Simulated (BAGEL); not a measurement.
**HF/cc-pVDZ (DC, density fitting with cc-pvdz-jkfit) run of SiPH3F− (SMILES F[SiH-]P)**

What is the energy difference between two shapes of SiPH3F− at HF/cc-pVDZ (DC, density fitting with cc-pvdz-jkfit)? 

Program for the calculation: BAGEL 1.2.2.

8 further runs of the same task are left out: 6 that didn't finish, 2 set aside as unsound or not needed.

## 1. The structure to begin with

SiPH3F−: 6 atoms, total charge -1, spin state singlet. As SMILES, `F[SiH-]P`. Geometry: relaxed at GFN2-xTB. This is one conformer, not always the lowest.

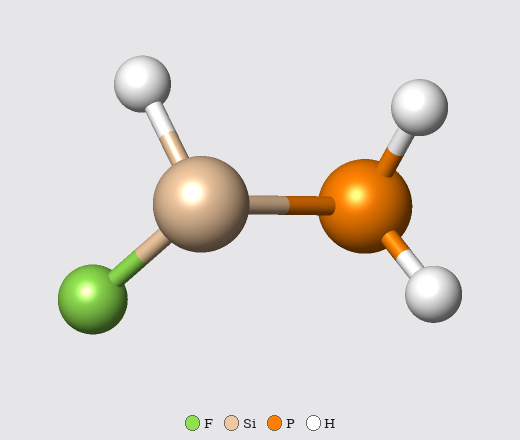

Viewed from a chosen angle; fluorine green, silicon light orange, phosphorus orange, hydrogen white.

## 2. A single-point energy at HF/cc-pVDZ (DC, density fitting with cc-pvdz-jkfit)

The input, input.json:

```json
{ "bagel" : [

{
  "title" : "molecule",
  "basis" : "cc-pvdz.json",
  "df_basis" : "cc-pvdz-jkfit",
  "angstrom" : true,
  "geometry" : [
    { "atom" : "F", "xyz" : [      -1.456900,      -1.503930,       0.661640 ] },
    { "atom" : "Si", "xyz" : [      -0.794380,      -0.477720,      -0.510070 ] },
    { "atom" : "P", "xyz" : [       0.796600,       0.637220,       0.633420 ] },
    { "atom" : "H", "xyz" : [       0.142930,      -1.538260,      -1.038220 ] },
    { "atom" : "H", "xyz" : [       1.290210,       1.120130,      -0.555580 ] },
    { "atom" : "H", "xyz" : [       0.021550,       1.762560,       0.808810 ] }
  ]
},

{ "title" : "hf", "charge" : -1 },

{ "title" : "dhf", "charge" : -1, "gaunt" : false, "breit" : false, "thresh" : 1.0e-5, "maxiter" : 60 }

]}
```

The basis set cc-pVDZ is read from a file made from the Basis Set Exchange's data (not shown).

Run with:

```sh
$ BAGEL_NUM_THREADS=1 BAGEL input.json > input.out
```

The program printed:

```text
* using 1 threads per process

  ===============================================================
  ===============================================================

  *** Geometry ***

  { "atom" : "F", "xyz" : [     -2.753142,     -2.842016,      1.250318 ] },
  { "atom" : "Si", "xyz" : [     -1.501161,     -0.902760,     -0.963893 ] },
  { "atom" : "P", "xyz" : [      1.505356,      1.204171,      1.196990 ] },
  { "atom" : "H", "xyz" : [      0.270099,     -2.906890,     -1.961951 ] },
  { "atom" : "H", "xyz" : [      2.438144,      2.116739,     -1.049894 ] },
  { "atom" : "H", "xyz" : [      0.040724,      3.330756,      1.528429 ] },

  Number of auxiliary basis functions:      363

  Since a DF basis is specified, we compute 2- and 3-index integrals:
    o Being stored without compression. Storage requirement is 0.012 GB

  Number of basis functions:       65
  Number of electrons      :       41

    * METHOD: MOLECULE                             0.10

  *** RHF ***

  === Nuclear Repulsion ===
   141.6110452521

      * DIIS with orbital gradients will be used.

  === RHF iteration (cc-pvdz.json) ===
      0       -730.69937866          0.01601127           0.04
      1       -730.82917808          0.00977220           0.03
      2       -730.88082304          0.00179608           0.03
      3       -730.88332509          0.00063230           0.04
      4       -730.88363369          0.00016176           0.04
      5       -730.88366941          0.00004366           0.04
      6       -730.88367224          0.00001153           0.04
      7       -730.88367241          0.00000382           0.04
      8       -730.88367243          0.00000119           0.04
      9       -730.88367243          0.00000041           0.03
     10       -730.88367243          0.00000020           0.03
     11       -730.88367243          0.00000006           0.03
     12       -730.88367243          0.00000002           0.03
     13       -730.88367243          0.00000001           0.03
    * SCF iteration converged.

    * Permanent dipole moment:
           (   -0.501339,    -0.521678,    -0.336725) a.u.

    * METHOD: HF                                   0.59

  *** Geometry (Relativistic) ***

  *** Dirac HF ***

  === Nuclear Repulsion ===
   141.6110452521

      * DIIS with orbital gradients will be used.

  === Dirac RHF iteration (cc-pvdz.json, RKB) ===
      0       -732.42722499          0.00029092           2.97
      1       -732.42720828          0.00000684           3.02
    * SCF iteration converged.

    * Permanent dipole moment: Dirac Hartree-Fock
           (   -0.498804,    -0.520799,    -0.336187) a.u.

    * METHOD: DHF                                 10.00

  ===============================================================
```

Wall time 11 s (1 thread of Intel Xeon Platinum 8488C (Sapphire Rapids), shared host); peak memory 0.46 GiB.

## 3. The distorted shape

The input, job.json:

```json
{ "bagel" : [

{
  "title" : "molecule",
  "basis" : "cc-pvdz.json",
  "df_basis" : "cc-pvdz-jkfit",
  "angstrom" : true,
  "geometry" : [
    { "atom" : "F", "xyz" : [   -1.477173,   -1.444143,    0.593687 ] },
    { "atom" : "Si", "xyz" : [   -0.666524,   -0.436217,   -0.416553 ] },
    { "atom" : "P", "xyz" : [    0.883237,    0.427593,    0.681305 ] },
    { "atom" : "H", "xyz" : [    0.154661,   -1.629564,   -1.037328 ] },
    { "atom" : "H", "xyz" : [    1.322047,    1.108584,   -0.491253 ] },
    { "atom" : "H", "xyz" : [   -0.009656,    1.691226,    0.877747 ] }
  ]
},
{
  "title" : "hf",
  "charge" : -1
},
{
  "title" : "dhf",
  "charge" : -1,
  "gaunt" : false,
  "breit" : false,
  "thresh" : 1.0e-5,
  "maxiter" : 60
}

]}
```

The basis set cc-pVDZ is read from a file made from the Basis Set Exchange's data (not shown).

Run with:

```sh
$ BAGEL_NUM_THREADS=1 BAGEL job.json > job.out
```

The program printed:

```text
* using 1 threads per process

  ===============================================================
  ===============================================================

  *** Geometry ***

  { "atom" : "F", "xyz" : [     -2.791452,     -2.729035,      1.121906 ] },
  { "atom" : "Si", "xyz" : [     -1.259548,     -0.824331,     -0.787171 ] },
  { "atom" : "P", "xyz" : [      1.669076,      0.808034,      1.287480 ] },
  { "atom" : "H", "xyz" : [      0.292267,     -3.079430,     -1.960266 ] },
  { "atom" : "H", "xyz" : [      2.498307,      2.094920,     -0.928334 ] },
  { "atom" : "H", "xyz" : [     -0.018247,      3.195954,      1.658701 ] },

  Number of auxiliary basis functions:      363

  Since a DF basis is specified, we compute 2- and 3-index integrals:
    o Being stored without compression. Storage requirement is 0.012 GB

  Number of basis functions:       65
  Number of electrons      :       41

    * METHOD: MOLECULE                             0.13

  *** RHF ***

  === Nuclear Repulsion ===
   146.8414776055

      * DIIS with orbital gradients will be used.

  === RHF iteration (cc-pvdz.json) ===
      0       -730.65786353          0.01655278           0.05
      1       -730.79664168          0.00975844           0.05
      2       -730.84792831          0.00179190           0.04
      3       -730.85042288          0.00068162           0.04
      4       -730.85076700          0.00017311           0.04
      5       -730.85081123          0.00004933           0.04
      6       -730.85081601          0.00001564           0.04
      7       -730.85081648          0.00000533           0.04
      8       -730.85081653          0.00000193           0.04
      9       -730.85081654          0.00000072           0.04
     10       -730.85081654          0.00000033           0.04
     11       -730.85081654          0.00000010           0.04
     12       -730.85081654          0.00000004           0.04
     13       -730.85081654          0.00000002           0.04
     14       -730.85081654          0.00000001           0.04
    * SCF iteration converged.

    * Permanent dipole moment:
           (   -0.638691,    -0.413564,    -0.606966) a.u.

    * METHOD: HF                                   0.77

  *** Geometry (Relativistic) ***

  *** Dirac HF ***

  === Nuclear Repulsion ===
   146.8414776055

      * DIIS with orbital gradients will be used.

  === Dirac RHF iteration (cc-pvdz.json, RKB) ===
      0       -732.39450931          0.00029094           3.15
      1       -732.39449305          0.00000702           3.05
    * SCF iteration converged.

    * Permanent dipole moment: Dirac Hartree-Fock
           (   -0.637297,    -0.412196,    -0.606769) a.u.

    * METHOD: DHF                                 10.88

  ===============================================================
```

Run time: 12 s. Hardware: 1 thread of Intel Xeon Platinum 8488C (Sapphire Rapids), shared host; peak memory 0.46 GiB.

## 4. Results

Level: HF/cc-pVDZ (DC, density fitting with cc-pvdz-jkfit).

| quantity | value |
| --- | --- |
| first shape: total energy | -732.42721 Eh |
| distorted shape: total energy | -732.39449 Eh |
| energy change with the atoms displaced | 0.890 eV |

In words: With the atoms displaced the energy rises by 0.89 eV (85.9 kJ/mol). The first shape isn't relaxed at this level, so the change isn't measured from a minimum.
